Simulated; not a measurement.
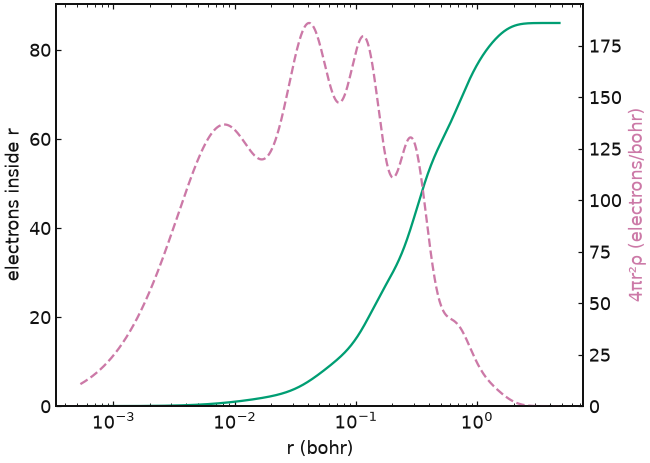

Pu⁸⁺ (Z = 94, 86 electrons) in the configuration [Xe] 4f14 5d10 5f3 6s2 6p3 (high spin). Computed with the in-house radial solver: scalar-relativistic Kohn-Sham, LDA (Slater exchange, VWN5 correlation), spin-polarised, spherical densities, finite nucleus.

The plot shows the number of electrons inside radius r (solid) and the radial density 4πr²ρ (dashed).

What does the plot show?

Answer. The count levels off at 86 electrons. Half of them lie within 0.307 bohr, 90 % within 1.04 bohr and 99 % within 1.92 bohr. The radial density has minima at 0.0167, 0.0726 and 0.202 bohr, where the count stands at 1.8, 10.8 and 30.1; these part the shells that the density resolves.

The run behind this took 0.33 s of wall time on one thread (processor not recorded).
